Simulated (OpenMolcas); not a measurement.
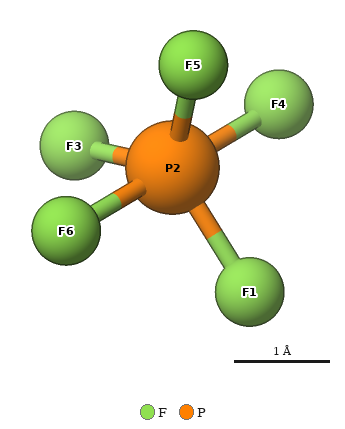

Figure 1. The structure as given in the input (ball-and-stick view, seen at a tilt; atoms are numbered from 1 in the order of the input). Bond lengths as drawn: F–P 1.54 to 1.58 Å.

**Excited-state calculation of PF₅ (part 1 of 2)**

- system: PF₅
- method: CASSCF/ANO-RCC-VDZP, DKH2 (OpenMolcas 26.06)

The geometry comes from this level: PBE0-D4/def2-TZVP.

## The program's output
```
--- Start Module: gateway ---

                                              &GATEWAY

                       available to each process: 1.9 GB of memory, 1 thread

++    Symmetry information:
      ---------------------

                    Character Table for C1

                             E
                    a        1  x, y, xy, Rz, z, xz, Ry, yz, Rx, I
--

++    Basis set information:
      ----------------------

      Basis set label: F.ANO-RCC...3S2P1D.

      Electronic valence basis set:
      ------------------
      Associated Effective Charge   9.000000 au
      Associated Actual Charge      9.000000 au
      Nuclear Model: Point charge

      Shell  nPrim  nBasis  Cartesian Spherical Contaminant
         s      14       3        X
         p       9       2        X
         d       4       1                 X

      Basis set label: P.ANO-RCC...4S3P1D.

      Electronic valence basis set:
      ------------------
      Associated Effective Charge  15.000000 au
      Associated Actual Charge     15.000000 au
      Nuclear Model: Point charge

      Shell  nPrim  nBasis  Cartesian Spherical Contaminant
         s      17       4        X
         p      12       3        X
         d       5       1                 X

      Basis set label: F.ANO-RCC...3S2P1D.

      Electronic valence basis set:
      ------------------
      Associated Effective Charge   9.000000 au
      Associated Actual Charge      9.000000 au
      Nuclear Model: Point charge

      Shell  nPrim  nBasis  Cartesian Spherical Contaminant
         s      14       3        X
         p       9       2        X
         d       4       1                 X
--

++    Molecular structure info:
      -------------------------

                    ************************************************
                    **** Cartesian Coordinates / bohr, angstrom ****
                    ************************************************

     Center  Label                x              y              z                     x              y              z
        1      F1              -0.056182      -2.246128       1.855239             -0.029730      -1.188600       0.981750
        2      P2               0.000000       0.000000       0.000000              0.000000       0.000000       0.000000
        3      F3              -2.482892       1.003936      -1.147857             -1.313890       0.531260      -0.607420
        4      F4               0.290451      -1.895509      -2.286077              0.153700      -1.003060      -1.209740
        5      F5               2.539055       1.242211      -0.707400              1.343610       0.657350      -0.374340
        6      F6              -0.290432       1.895509       2.286077             -0.153690       1.003060       1.209740

                    ***************************************
                    *    InterNuclear Distances / bohr    *
                    ***************************************

               1 F1            2 P2            3 F3            4 F4            5 F5            6 F6
    1 F1       0.000000
    2 P2       2.913788        0.000000
    3 F3       5.046824        2.913798        0.000000
    4 F4       4.170562        2.983867        4.170582        0.000000
    5 F5       5.046869        2.913813        5.046854        4.170579        0.000000
    6 F6       4.170570        2.983865        4.170575        5.967733        4.170576        0.000000

                    *******************************************
                    *    InterNuclear Distances / angstrom    *
                    *******************************************

               1 F1            2 P2            3 F3            4 F4            5 F5            6 F6
    1 F1       0.000000
    2 P2       1.541910        0.000000
    3 F3       2.670664        1.541915        0.000000
    4 F4       2.206966        1.578995        2.206977        0.000000
    5 F5       2.670688        1.541923        2.670680        2.206975        0.000000
    6 F6       2.206971        1.578994        2.206973        3.157988        2.206974        0.000000

                    **************************************
                    *    Valence Bond Angles / degree    *
                    **************************************
                          Atom centers                 Phi
                      1 F1       2 P2       3 F3       120.00
                      1 F1       2 P2       4 F4        90.00
                      1 F1       2 P2       5 F5       120.00
                      1 F1       2 P2       6 F6        90.00
                      3 F3       2 P2       4 F4        90.00
                      3 F3       2 P2       5 F5       120.00
                      3 F3       2 P2       6 F6        90.00
                      4 F4       2 P2       5 F5        90.00
                      4 F4       2 P2       6 F6       180.00
                      5 F5       2 P2       6 F6        90.00
--

            Nuclear Potential Energy            407.73298236 au

--- Stop Module: gateway /rc=_RC_ALL_IS_WELL_ ---

--- Start Module: seward ---

                                              &SEWARD

                       available to each process: 1.9 GB of memory, 1 thread

               SEWARD will generate:
                  Multipole Moment integrals up to order  2
                  Kinetic Energy integrals
                  Nuclear Attraction integrals (point charge)
                  One-Electron Hamiltonian integrals
                  Velocity integrals
                  Relativistic Douglas-Kroll-Hess integrals:
                    - Parametrization         : EXP
                    - DKH order of Hamiltonian: 2
                    - DKH order of Properties : 0
                         - multipole moment operators
                         - electric potential operators
                         - contact operators
                  Orbital angular momentum around ( -0.0000   0.0000  -0.0000 )
                  Velocity quadrupole around ( -0.0000   0.0000  -0.0000 )
                  Atomic mean-field integrals
                  RI decomposed two-electron repulsion integrals stored Cholesky style
                   - acCD auxiliary basis
                   - CD Threshold:   1.00E-04

                   Integrals are discarded if absolute value <: 1.00E-14
                   Integral cutoff threshold is set to       <: 1.00E-16

            Nuclear Potential Energy            407.73298236 au

      Basis set specifications :
      Symmetry species         a
      Basis functions           88

--- Stop Module: seward /rc=_RC_ALL_IS_WELL_ ---
--- Module seward spent 1 second ---

--- Start Module: rasscf ---

                                              &RASSCF

                       available to each process: 1.9 GB of memory, 1 thread

      Header of the ONEINT file:
      --------------------------

      OrdInt status: non-squared

      Cartesian coordinates in angstrom:
      -----------------------------------------------------
      No.  Label        X            Y            Z
      -----------------------------------------------------
       1   F1        -0.02973000  -1.18860000   0.98175000
       2   P2         0.00000000   0.00000000   0.00000000
       3   F3        -1.31389000   0.53126000  -0.60742000
       4   F4         0.15370000  -1.00306000  -1.20974000
       5   F5         1.34361000   0.65735000  -0.37434000
       6   F6        -0.15369000   1.00306000   1.20974000
      -----------------------------------------------------
      Nuclear repulsion energy =  407.73298236

++    Wave function specifications:
      -----------------------------

      Number of closed shell electrons          54
      Number of electrons in active shells       6
      Max number of holes in RAS1 space          0
      Max nr of electrons in RAS3 space          0
      Number of inactive orbitals               27
      Number of active orbitals                  6
      Number of secondary orbitals              55
      Spin quantum number                      0.0
      State symmetry                             1
--

++    Orbital specifications:
      -----------------------

      Symmetry species                           1
                                                 a
      Frozen orbitals                            0
      Inactive orbitals                         27
      Active orbitals                            6
      RAS1 orbitals                              0
      RAS2 orbitals                              6
      RAS3 orbitals                              0
      Secondary orbitals                        55
      Deleted orbitals                           0
      Number of basis functions                 88
--

++    CI expansion specifications:
      ----------------------------

      Number of CSFs                           175
      Number of spin combinations              210
      Number of determinants                   400
      Number of root(s) required                 3
      Root chosen for geometry opt.              3
      CI roots used                              1     2     3
      weights                                0.333 0.333 0.333
      highest root included in the CI            3
      max. size of the explicit Hamiltonian    175
--

++    Optimization specifications:
      ----------------------------

      RASSCF algorithm: LK RI/DF
      Maximum number of macro iterations       200
      Maximum number of SX iterations          100
      Threshold for RASSCF energy            1.000E-08
      Threshold for max MO rotation          1.000E-01
      Threshold for max BLB element          1.000E-04
      Level shift parameter                  5.000E-01
      Make Quasi-Newton update
--

      The MO-coefficients are taken from the file:
      step2.RasOrb
      Title: RASSCF average (pseudo-natural) orbitals

      Total molecular charge    0.00

      ************************************************************************************************************************
      *                                            Wave function control section                                             *
      ************************************************************************************************************************

                                         RASSCF iterations: Energy and convergence statistics
                                         ----------------------------------------------------

          iter iter root      energy       change     param      element    value   shift minimum  type update hh:mm:ss
 Nr of preliminary CI iterations:   1
        1   1    4    0  -839.22194784    0.00E+00  -1.58E-05   12  59 1 -5.29E-06   0.33   0.00    SX    NO    0:00:00
        2   1    4    0  -839.22194784   -4.82E-10  -4.58E-06   31  41 1 -3.03E-06   0.33   0.00    SX    NO    0:00:00
        3   1    3    0  -839.22194784   -1.16E-10   3.51E-06   31  41 1 -1.96E-06   0.33   0.00    SX    NO    0:00:00
        4   1    3    0  -839.22194784   -4.71E-11   3.51E-06   31  41 1 -1.28E-06   0.33   0.00    SX    NO    0:00:00
      Convergence after  4 iterations
        5   1    3    0  -839.22194784   -2.00E-11   3.51E-06   31  39 1 -9.04E-07   0.33   0.00    SX    NO    0:00:00

      ************************************************************************************************************************
                                                      Wave function printout:
                       occupation of active orbitals, and spin coupling of open shells (u,d: Spin up or down)
      ************************************************************************************************************************

      Note: transformation to natural orbitals
      has been made, which may change the order of the CSFs.

      printout of CI-coefficients larger than  0.05 for root  1
      energy=    -839.533071
      conf/sym  111111     Coeff  Weight
             1  222000  -0.97700 0.95453
             6  2u20d0  -0.10431 0.01088
             8  u22d00  -0.09907 0.00982
            10  u2200d   0.09540 0.00910
            31  202020   0.05680 0.00323

      printout of CI-coefficients larger than  0.05 for root  2
      energy=    -839.072328
      conf/sym  111111     Coeff  Weight
             2  22ud00  -0.98994 0.97998
            23  u2d200   0.06361 0.00405

      printout of CI-coefficients larger than  0.05 for root  3
      energy=    -839.060445
      conf/sym  111111     Coeff  Weight
             5  2u2d00   0.99094 0.98195
            30  202ud0  -0.07012 0.00492
            35  ud2200  -0.06524 0.00426

      Natural orbitals and occupation numbers for root  1
      sym 1:   1.977386   1.983587   1.999581   0.000094   0.016172   0.023179

      Natural orbitals and occupation numbers for root  2
      sym 1:   1.987911   1.988638   0.999955   1.000391   0.011319   0.011787

      Natural orbitals and occupation numbers for root  3
      sym 1:   1.989819   0.997053   1.999632   1.000414   0.003148   0.009933

      ************************************************************************************************************************
      *                                                    Final results                                                     *
      ************************************************************************************************************************

++    Final optimization conditions:
      ------------------------------

      Average CI energy                            -839.22194784
      RASSCF energy for state  3                   -839.06044524
      Super-CI energy                                -0.00000000
      RASSCF energy change                           -0.00000000
      Max change in MO coefficients              -7.068E-06
      Max non-diagonal density matrix element     3.505E-06
      Maximum BLB matrix element                 -9.041E-07
      (orbital pair  31,  39 in symmetry   1)
      Norm of electronic gradient            1.025E-01
--

      Final state energy(ies):
      ------------------------

::    RASSCF root number  1 Total energy:   -839.53307065
::    RASSCF root number  2 Total energy:   -839.07232762
::    RASSCF root number  3 Total energy:   -839.06044524
      Von Neumann Entropy (Root   1) =  0.15972

      Mulliken population analysis for root number:  1
      -----------------------------------------------

++    Molecular charges:
      ------------------

      Mulliken charges per centre
      ---------------------------

                F1      P2      F3      F4      F5      F6
      Total    9.3062 13.3670  9.3064  9.3504  9.3067  9.3634

      N-E     -0.3062  1.6330 -0.3064 -0.3504 -0.3067 -0.3634

      Total electronic charge=   60.000000

      Total            charge=   -0.000000
--

      Expectation values of various properties for root number:  1
      -----------------------------------------------------------

++    Molecular properties:
      ---------------------

      Charge (e):
                      =   -0.0000
      Dipole Moment (debye):
      Origin of the operator (angstrom)=   -0.0000    0.0000   -0.0000
                   X= -2.7014E-02               Y=  1.3735E-01               Z=  1.8440E-01           Total=  2.3151E-01
      Quadrupole Moment (debye*angstrom):
      Origin of the operator (angstrom)=   -0.0000    0.0000   -0.0000
                  XX= -3.8400E+01              XY=  3.2058E-01              XZ=  3.0548E-01              YY= -4.0233E+01
                  YZ= -1.9441E+00              ZZ= -4.1078E+01
      In traceless form (debye*angstrom)
                  XX=  2.2557E+00              XY=  4.8087E-01              XZ=  4.5821E-01              YY= -4.9408E-01
                  YZ= -2.9162E+00              ZZ= -1.7616E+00
--
```

Time and hardware: the OpenMolcas run behind this (6 atoms in its input) took 5.7 s of wall time on one thread of Intel Xeon 6975P-C (Granite Rapids). The command was `pymolcas step5.input > step5.log`. The host was shared with other jobs, which can slow a run.
